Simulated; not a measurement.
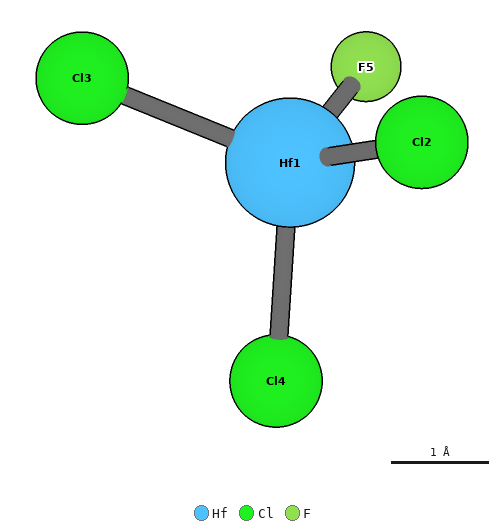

Fig. 1: The input geometry (ball-and-stick view, seen at a tilt; atoms are numbered from 1 in the order of the input). Sticks mark near contacts.

# Run report: HfCl3F, molecular dynamics (part 1 of 5)

The run: molecular dynamics of HfCl3F. Method and program: RHF/def2-SVP.

It belongs to a series of runs on one base structure; here: dynamics from the start. Figures and captions count atoms from 1; the log counts them from 0 in places.

### Input file
```yaml
crystal:
  periodic: [false, false, false]
  atoms:
    - { symbol: Hf, position_ang: [0.017995, 0.030292, 0.012847] }
    - { symbol: Cl, position_ang: [-0.001724, -0.003321, 2.37159] }
    - { symbol: Cl, position_ang: [2.235475, -0.00332, -0.791418] }
    - { symbol: Cl, position_ang: [-1.119707, 1.933785, -0.791848] }
    - { symbol: F, position_ang: [-0.87514, -1.516836, -0.618871] }
basis:
  gaussian: { orbitals: def2-SVP }
hamiltonian:
  xc: hf
md:
  timestep: 1.0
  n_steps: 150
  ensemble: nve
  temperature: 300.0
  initial_velocities: maxwell_boltzmann
  seed: 462112
```

Machine: 1 thread of Arm Neoverse V1, 24 GiB of memory available, shared host.

Launch command:
```bash
dft run input.yaml --threads 1 --pin off --max-ram 2048MiB --backend cpu --events-out ev --progress --plain --runs-dir out
```

### What the program printed
```
Engine: dft, aarch64-unknown-linux-gnu
Functional definition: HF
  exchange = exact_x
  correlation = 0
996 factors; integrals over basis functions are off by at most 3.3e-4 eV
mean field evaluation 1: about -41500.1042 eV, gradient 3.9e1 eV
mean field evaluation 2: about -41500.1918 eV, gradient 3.9e1 eV
mean field evaluation 4: about -41503.9045 eV, gradient 1.8e0 eV
mean field evaluation 8: about -41503.9359 eV, gradient 1.3e-1 eV
mean field -41503.93603835 eV, -1525.2415170312 hartree, gradient 8.0e-5 eV, S^2 0.000000; 0 other end points of the search recorded, 0 dependent functions left out
the calculation of the forces begins
reference -41503.93603835 eV, -1525.2415170312 hartree; 36, 36 occupied and 64, 64 virtual orbitals, 996 factors
md step     0: t =     0.00 fs  T =   300.0 K  F+E_penalty+E_count = -41503.93603835 eV  E_kin = 0.116334 eV  conserved = -41503.81970435 eV  (38 SCF iters)
these checks for a lower state are left out or cut short: starts, cluster_reference, orbital_swaps, neighbouring_geometries, increment
996 factors; integrals over basis functions are off by at most 3.3e-4 eV
mean field evaluation 16: about -41503.9331 eV, gradient 1.0e0 eV
mean field -41503.93561617 eV, -1525.2415015162 hartree, gradient 1.1e-5 eV, S^2 0.000000; 0 other end points of the search recorded, 0 dependent functions left out
the calculation of the forces begins
reference -41503.93561617 eV, -1525.2415015162 hartree; 36, 36 occupied and 64, 64 virtual orbitals, 996 factors
md step     1: t =     1.00 fs  T =   298.9 K  F+E_penalty+E_count = -41503.93561617 eV  E_kin = 0.115913 eV  conserved = -41503.81970282 eV  (38 SCF iters)
[... from here on the SCF iterations and repeated set-up lines of each step are left out, up to the last step ...]
md step     2: t =     2.00 fs  T =   295.7 K  F+E_penalty+E_count = -41503.93437839 eV  E_kin = 0.114679 eV  conserved = -41503.81969942 eV  (38 SCF iters)
md step     3: t =     3.00 fs  T =   290.6 K  F+E_penalty+E_count = -41503.93237399 eV  E_kin = 0.112679 eV  conserved = -41503.81969476 eV  (38 SCF iters)
md step     4: t =     4.00 fs  T =   283.6 K  F+E_penalty+E_count = -41503.92967489 eV  E_kin = 0.109986 eV  conserved = -41503.81968888 eV  (38 SCF iters)
md step     5: t =     5.00 fs  T =   275.1 K  F+E_penalty+E_count = -41503.92637262 eV  E_kin = 0.106691 eV  conserved = -41503.81968190 eV  (38 SCF iters)
md step     6: t =     6.00 fs  T =   265.4 K  F+E_penalty+E_count = -41503.92257379 eV  E_kin = 0.102900 eV  conserved = -41503.81967412 eV  (38 SCF iters)
md step     7: t =     7.00 fs  T =   254.6 K  F+E_penalty+E_count = -41503.91839570 eV  E_kin = 0.098729 eV  conserved = -41503.81966653 eV  (38 SCF iters)
md step     8: t =     8.00 fs  T =   243.2 K  F+E_penalty+E_count = -41503.91395920 eV  E_kin = 0.094300 eV  conserved = -41503.81965886 eV  (38 SCF iters)
md step     9: t =     9.00 fs  T =   231.4 K  F+E_penalty+E_count = -41503.90938572 eV  E_kin = 0.089734 eV  conserved = -41503.81965150 eV  (38 SCF iters)
md step    10: t =    10.00 fs  T =   219.6 K  F+E_penalty+E_count = -41503.90479183 eV  E_kin = 0.085147 eV  conserved = -41503.81964472 eV  (38 SCF iters)
md step    11: t =    11.00 fs  T =   208.0 K  F+E_penalty+E_count = -41503.90028517 eV  E_kin = 0.080646 eV  conserved = -41503.81963872 eV  (38 SCF iters)
md step    12: t =    12.00 fs  T =   196.8 K  F+E_penalty+E_count = -41503.89596084 eV  E_kin = 0.076327 eV  conserved = -41503.81963346 eV  (38 SCF iters)
md step    13: t =    13.00 fs  T =   186.4 K  F+E_penalty+E_count = -41503.89189950 eV  E_kin = 0.072270 eV  conserved = -41503.81962948 eV  (38 SCF iters)
md step    14: t =    14.00 fs  T =   176.7 K  F+E_penalty+E_count = -41503.88816435 eV  E_kin = 0.068538 eV  conserved = -41503.81962661 eV  (38 SCF iters)
md step    15: t =    15.00 fs  T =   168.1 K  F+E_penalty+E_count = -41503.88480110 eV  E_kin = 0.065176 eV  conserved = -41503.81962498 eV  (38 SCF iters)
md step    16: t =    16.00 fs  T =   160.4 K  F+E_penalty+E_count = -41503.88183711 eV  E_kin = 0.062213 eV  conserved = -41503.81962410 eV  (38 SCF iters)
md step    17: t =    17.00 fs  T =   153.8 K  F+E_penalty+E_count = -41503.87928375 eV  E_kin = 0.059659 eV  conserved = -41503.81962439 eV  (38 SCF iters)
md step    18: t =    18.00 fs  T =   148.3 K  F+E_penalty+E_count = -41503.87713638 eV  E_kin = 0.057511 eV  conserved = -41503.81962549 eV  (38 SCF iters)
md step    19: t =    19.00 fs  T =   143.8 K  F+E_penalty+E_count = -41503.87537779 eV  E_kin = 0.055751 eV  conserved = -41503.81962721 eV  (38 SCF iters)
md step    20: t =    20.00 fs  T =   140.2 K  F+E_penalty+E_count = -41503.87398095 eV  E_kin = 0.054352 eV  conserved = -41503.81962934 eV  (38 SCF iters)
md step    21: t =    21.00 fs  T =   137.4 K  F+E_penalty+E_count = -41503.87291254 eV  E_kin = 0.053281 eV  conserved = -41503.81963165 eV  (38 SCF iters)
md step    22: t =    22.00 fs  T =   135.4 K  F+E_penalty+E_count = -41503.87213658 eV  E_kin = 0.052503 eV  conserved = -41503.81963389 eV  (38 SCF iters)
md step    23: t =    23.00 fs  T =   134.1 K  F+E_penalty+E_count = -41503.87161812 eV  E_kin = 0.051982 eV  conserved = -41503.81963587 eV  (38 SCF iters)
md step    24: t =    24.00 fs  T =   133.3 K  F+E_penalty+E_count = -41503.87132656 eV  E_kin = 0.051689 eV  conserved = -41503.81963741 eV  (38 SCF iters)
md step    25: t =    25.00 fs  T =   133.1 K  F+E_penalty+E_count = -41503.87123846 eV  E_kin = 0.051600 eV  conserved = -41503.81963837 eV  (38 SCF iters)
md step    26: t =    26.00 fs  T =   133.3 K  F+E_penalty+E_count = -41503.87133944 eV  E_kin = 0.051701 eV  conserved = -41503.81963870 eV  (38 SCF iters)
md step    27: t =    27.00 fs  T =   134.1 K  F+E_penalty+E_count = -41503.87162512 eV  E_kin = 0.051987 eV  conserved = -41503.81963842 eV  (38 SCF iters)
md step    28: t =    28.00 fs  T =   135.3 K  F+E_penalty+E_count = -41503.87210074 eV  E_kin = 0.052463 eV  conserved = -41503.81963762 eV  (38 SCF iters)
md step    29: t =    29.00 fs  T =   137.0 K  F+E_penalty+E_count = -41503.87277959 eV  E_kin = 0.053143 eV  conserved = -41503.81963648 eV  (38 SCF iters)
md step    30: t =    30.00 fs  T =   139.4 K  F+E_penalty+E_count = -41503.87368021 eV  E_kin = 0.054045 eV  conserved = -41503.81963524 eV  (38 SCF iters)
md step    31: t =    31.00 fs  T =   142.3 K  F+E_penalty+E_count = -41503.87482252 eV  E_kin = 0.055188 eV  conserved = -41503.81963410 eV  (38 SCF iters)
md step    32: t =    32.00 fs  T =   145.9 K  F+E_penalty+E_count = -41503.87622357 eV  E_kin = 0.056590 eV  conserved = -41503.81963354 eV  (38 SCF iters)
md step    33: t =    33.00 fs  T =   150.2 K  F+E_penalty+E_count = -41503.87789247 eV  E_kin = 0.058259 eV  conserved = -41503.81963396 eV  (38 SCF iters)
md step    34: t =    34.00 fs  T =   155.2 K  F+E_penalty+E_count = -41503.87982535 eV  E_kin = 0.060190 eV  conserved = -41503.81963522 eV  (38 SCF iters)
md step    35: t =    35.00 fs  T =   160.8 K  F+E_penalty+E_count = -41503.88200273 eV  E_kin = 0.062365 eV  conserved = -41503.81963788 eV  (38 SCF iters)
md step    36: t =    36.00 fs  T =   167.0 K  F+E_penalty+E_count = -41503.88438526 eV  E_kin = 0.064744 eV  conserved = -41503.81964162 eV  (38 SCF iters)
md step    37: t =    37.00 fs  T =   173.5 K  F+E_penalty+E_count = -41503.88691394 eV  E_kin = 0.067267 eV  conserved = -41503.81964662 eV  (38 SCF iters)
md step    38: t =    38.00 fs  T =   180.1 K  F+E_penalty+E_count = -41503.88950990 eV  E_kin = 0.069857 eV  conserved = -41503.81965270 eV  (38 SCF iters)
md step    39: t =    39.00 fs  T =   186.7 K  F+E_penalty+E_count = -41503.89207704 eV  E_kin = 0.072417 eV  conserved = -41503.81965963 eV  (38 SCF iters)
md step    40: t =    40.00 fs  T =   193.0 K  F+E_penalty+E_count = -41503.89450597 eV  E_kin = 0.074839 eV  conserved = -41503.81966694 eV  (38 SCF iters)
md step    41: t =    41.00 fs  T =   198.6 K  F+E_penalty+E_count = -41503.89667989 eV  E_kin = 0.077005 eV  conserved = -41503.81967442 eV  (38 SCF iters)
md step    42: t =    42.00 fs  T =   203.2 K  F+E_penalty+E_count = -41503.89848076 eV  E_kin = 0.078799 eV  conserved = -41503.81968197 eV  (38 SCF iters)
md step    43: t =    43.00 fs  T =   206.6 K  F+E_penalty+E_count = -41503.89979500 eV  E_kin = 0.080106 eV  conserved = -41503.81968856 eV  (38 SCF iters)
md step    44: t =    44.00 fs  T =   208.4 K  F+E_penalty+E_count = -41503.90052167 eV  E_kin = 0.080828 eV  conserved = -41503.81969384 eV  (38 SCF iters)
md step    45: t =    45.00 fs  T =   208.6 K  F+E_penalty+E_count = -41503.90057823 eV  E_kin = 0.080880 eV  conserved = -41503.81969785 eV  (38 SCF iters)
md step    46: t =    46.00 fs  T =   206.8 K  F+E_penalty+E_count = -41503.89990439 eV  E_kin = 0.080204 eV  conserved = -41503.81969999 eV  (38 SCF iters)
md step    47: t =    47.00 fs  T =   203.1 K  F+E_penalty+E_count = -41503.89846708 eV  E_kin = 0.078767 eV  conserved = -41503.81970034 eV  (38 SCF iters)
md step    48: t =    48.00 fs  T =   197.4 K  F+E_penalty+E_count = -41503.89626194 eV  E_kin = 0.076563 eV  conserved = -41503.81969904 eV  (38 SCF iters)
md step    49: t =    49.00 fs  T =   189.8 K  F+E_penalty+E_count = -41503.89331332 eV  E_kin = 0.073618 eV  conserved = -41503.81969577 eV  (38 SCF iters)
md step    50: t =    50.00 fs  T =   180.5 K  F+E_penalty+E_count = -41503.88967447 eV  E_kin = 0.069984 eV  conserved = -41503.81969087 eV  (38 SCF iters)
md step    51: t =    51.00 fs  T =   169.5 K  F+E_penalty+E_count = -41503.88542446 eV  E_kin = 0.065740 eV  conserved = -41503.81968455 eV  (38 SCF iters)
md step    52: t =    52.00 fs  T =   157.3 K  F+E_penalty+E_count = -41503.88066493 eV  E_kin = 0.060988 eV  conserved = -41503.81967709 eV  (38 SCF iters)
md step    53: t =    53.00 fs  T =   144.0 K  F+E_penalty+E_count = -41503.87551573 eV  E_kin = 0.055847 eV  conserved = -41503.81966881 eV  (38 SCF iters)
md step    54: t =    54.00 fs  T =   130.1 K  F+E_penalty+E_count = -41503.87010992 eV  E_kin = 0.050450 eV  conserved = -41503.81966003 eV  (38 SCF iters)
md step    55: t =    55.00 fs  T =   115.9 K  F+E_penalty+E_count = -41503.86458850 eV  E_kin = 0.044937 eV  conserved = -41503.81965112 eV  (38 SCF iters)
md step    56: t =    56.00 fs  T =   101.7 K  F+E_penalty+E_count = -41503.85909469 eV  E_kin = 0.039452 eV  conserved = -41503.81964223 eV  (38 SCF iters)
md step    57: t =    57.00 fs  T =    88.0 K  F+E_penalty+E_count = -41503.85376925 eV  E_kin = 0.034135 eV  conserved = -41503.81963397 eV  (38 SCF iters)
md step    58: t =    58.00 fs  T =    75.1 K  F+E_penalty+E_count = -41503.84874450 eV  E_kin = 0.029118 eV  conserved = -41503.81962650 eV  (38 SCF iters)
md step    59: t =    59.00 fs  T =    63.2 K  F+E_penalty+E_count = -41503.84414034 eV  E_kin = 0.024520 eV  conserved = -41503.81962005 eV  (38 SCF iters)
md step    60: t =    60.00 fs  T =    52.7 K  F+E_penalty+E_count = -41503.84006013 eV  E_kin = 0.020445 eV  conserved = -41503.81961482 eV  (38 SCF iters)
md step    61: t =    61.00 fs  T =    43.8 K  F+E_penalty+E_count = -41503.83658753 eV  E_kin = 0.016977 eV  conserved = -41503.81961097 eV  (38 SCF iters)
md step    62: t =    62.00 fs  T =    36.6 K  F+E_penalty+E_count = -41503.83378419 eV  E_kin = 0.014176 eV  conserved = -41503.81960861 eV  (38 SCF iters)
md step    63: t =    63.00 fs  T =    31.2 K  F+E_penalty+E_count = -41503.83168827 eV  E_kin = 0.012081 eV  conserved = -41503.81960771 eV  (38 SCF iters)
md step    64: t =    64.00 fs  T =    27.6 K  F+E_penalty+E_count = -41503.83031419 eV  E_kin = 0.010706 eV  conserved = -41503.81960827 eV  (38 SCF iters)
md step    65: t =    65.00 fs  T =    25.9 K  F+E_penalty+E_count = -41503.82965318 eV  E_kin = 0.010043 eV  conserved = -41503.81961019 eV  (38 SCF iters)
md step    66: t =    66.00 fs  T =    25.9 K  F+E_penalty+E_count = -41503.82967476 eV  E_kin = 0.010062 eV  conserved = -41503.81961317 eV  (38 SCF iters)
md step    67: t =    67.00 fs  T =    27.6 K  F+E_penalty+E_count = -41503.83032982 eV  E_kin = 0.010713 eV  conserved = -41503.81961728 eV  (38 SCF iters)
md step    68: t =    68.00 fs  T =    30.8 K  F+E_penalty+E_count = -41503.83155314 eV  E_kin = 0.011931 eV  conserved = -41503.81962214 eV  (38 SCF iters)
md step    69: t =    69.00 fs  T =    35.2 K  F+E_penalty+E_count = -41503.83326803 eV  E_kin = 0.013640 eV  conserved = -41503.81962760 eV  (38 SCF iters)
md step    70: t =    70.00 fs  T =    40.6 K  F+E_penalty+E_count = -41503.83539008 eV  E_kin = 0.015757 eV  conserved = -41503.81963310 eV  (37 SCF iters)
md step    71: t =    71.00 fs  T =    46.9 K  F+E_penalty+E_count = -41503.83783247 eV  E_kin = 0.018194 eV  conserved = -41503.81963850 eV  (38 SCF iters)
md step    72: t =    72.00 fs  T =    53.8 K  F+E_penalty+E_count = -41503.84050991 eV  E_kin = 0.020866 eV  conserved = -41503.81964355 eV  (38 SCF iters)
md step    73: t =    73.00 fs  T =    61.1 K  F+E_penalty+E_count = -41503.84334267 eV  E_kin = 0.023695 eV  conserved = -41503.81964801 eV  (38 SCF iters)
md step    74: t =    74.00 fs  T =    68.6 K  F+E_penalty+E_count = -41503.84626000 eV  E_kin = 0.026608 eV  conserved = -41503.81965178 eV  (38 SCF iters)
md step    75: t =    75.00 fs  T =    76.2 K  F+E_penalty+E_count = -41503.84920223 eV  E_kin = 0.029547 eV  conserved = -41503.81965476 eV  (38 SCF iters)
md step    76: t =    76.00 fs  T =    83.7 K  F+E_penalty+E_count = -41503.85212195 eV  E_kin = 0.032465 eV  conserved = -41503.81965695 eV  (38 SCF iters)
md step    77: t =    77.00 fs  T =    91.1 K  F+E_penalty+E_count = -41503.85498403 eV  E_kin = 0.035325 eV  conserved = -41503.81965857 eV  (38 SCF iters)
md step    78: t =    78.00 fs  T =    98.3 K  F+E_penalty+E_count = -41503.85776367 eV  E_kin = 0.038104 eV  conserved = -41503.81965949 eV  (38 SCF iters)
md step    79: t =    79.00 fs  T =   105.2 K  F+E_penalty+E_count = -41503.86044485 eV  E_kin = 0.040785 eV  conserved = -41503.81966011 eV  (38 SCF iters)
md step    80: t =    80.00 fs  T =   111.8 K  F+E_penalty+E_count = -41503.86301635 eV  E_kin = 0.043356 eV  conserved = -41503.81966060 eV  (38 SCF iters)
md step    81: t =    81.00 fs  T =   118.1 K  F+E_penalty+E_count = -41503.86546857 eV  E_kin = 0.045807 eV  conserved = -41503.81966132 eV  (38 SCF iters)
md step    82: t =    82.00 fs  T =   124.1 K  F+E_penalty+E_count = -41503.86778935 eV  E_kin = 0.048127 eV  conserved = -41503.81966225 eV  (38 SCF iters)
md step    83: t =    83.00 fs  T =   129.7 K  F+E_penalty+E_count = -41503.86996146 eV  E_kin = 0.050298 eV  conserved = -41503.81966366 eV  (38 SCF iters)
md step    84: t =    84.00 fs  T =   134.9 K  F+E_penalty+E_count = -41503.87195986 eV  E_kin = 0.052294 eV  conserved = -41503.81966551 eV  (38 SCF iters)
md step    85: t =    85.00 fs  T =   139.5 K  F+E_penalty+E_count = -41503.87375086 eV  E_kin = 0.054083 eV  conserved = -41503.81966778 eV  (38 SCF iters)
md step    86: t =    86.00 fs  T =   143.4 K  F+E_penalty+E_count = -41503.87529271 eV  E_kin = 0.055622 eV  conserved = -41503.81967067 eV  (38 SCF iters)
md step    87: t =    87.00 fs  T =   146.6 K  F+E_penalty+E_count = -41503.87653632 eV  E_kin = 0.056863 eV  conserved = -41503.81967361 eV  (38 SCF iters)
md step    88: t =    88.00 fs  T =   148.9 K  F+E_penalty+E_count = -41503.87742968 eV  E_kin = 0.057753 eV  conserved = -41503.81967673 eV  (38 SCF iters)
md step    89: t =    89.00 fs  T =   150.2 K  F+E_penalty+E_count = -41503.87792053 eV  E_kin = 0.058241 eV  conserved = -41503.81967951 eV  (38 SCF iters)
md step    90: t =    90.00 fs  T =   150.3 K  F+E_penalty+E_count = -41503.87796151 eV  E_kin = 0.058280 eV  conserved = -41503.81968152 eV  (38 SCF iters)
md step    91: t =    91.00 fs  T =   149.1 K  F+E_penalty+E_count = -41503.87751527 eV  E_kin = 0.057832 eV  conserved = -41503.81968286 eV  (38 SCF iters)
md step    92: t =    92.00 fs  T =   146.7 K  F+E_penalty+E_count = -41503.87655767 eV  E_kin = 0.056875 eV  conserved = -41503.81968304 eV  (38 SCF iters)
md step    93: t =    93.00 fs  T =   142.9 K  F+E_penalty+E_count = -41503.87508222 eV  E_kin = 0.055400 eV  conserved = -41503.81968186 eV  (38 SCF iters)
md step    94: t =    94.00 fs  T =   137.8 K  F+E_penalty+E_count = -41503.87310272 eV  E_kin = 0.053423 eV  conserved = -41503.81967955 eV  (38 SCF iters)
md step    95: t =    95.00 fs  T =   131.5 K  F+E_penalty+E_count = -41503.87065371 eV  E_kin = 0.050978 eV  conserved = -41503.81967591 eV  (38 SCF iters)
md step    96: t =    96.00 fs  T =   124.1 K  F+E_penalty+E_count = -41503.86779103 eV  E_kin = 0.048120 eV  conserved = -41503.81967106 eV  (38 SCF iters)
md step    97: t =    97.00 fs  T =   115.9 K  F+E_penalty+E_count = -41503.86459024 eV  E_kin = 0.044925 eV  conserved = -41503.81966514 eV  (38 SCF iters)
md step    98: t =    98.00 fs  T =   107.0 K  F+E_penalty+E_count = -41503.86114400 eV  E_kin = 0.041486 eV  conserved = -41503.81965840 eV  (38 SCF iters)
md step    99: t =    99.00 fs  T =    97.8 K  F+E_penalty+E_count = -41503.85755851 eV  E_kin = 0.037907 eV  conserved = -41503.81965109 eV  (38 SCF iters)
md step   100: t =   100.00 fs  T =    88.5 K  F+E_penalty+E_count = -41503.85394892 eV  E_kin = 0.034306 eV  conserved = -41503.81964333 eV  (38 SCF iters)
md step   101: t =   101.00 fs  T =    79.4 K  F+E_penalty+E_count = -41503.85043543 eV  E_kin = 0.030800 eV  conserved = -41503.81963582 eV  (38 SCF iters)
md step   102: t =   102.00 fs  T =    70.9 K  F+E_penalty+E_count = -41503.84713705 eV  E_kin = 0.027508 eV  conserved = -41503.81962867 eV  (38 SCF iters)
md step   103: t =   103.00 fs  T =    63.3 K  F+E_penalty+E_count = -41503.84416758 eV  E_kin = 0.024545 eV  conserved = -41503.81962215 eV  (38 SCF iters)
```

The run behind this (5 atoms in its input) needed 6 min of wall time on one thread of Arm Neoverse V1. The machine was shared, and the program was a development build.
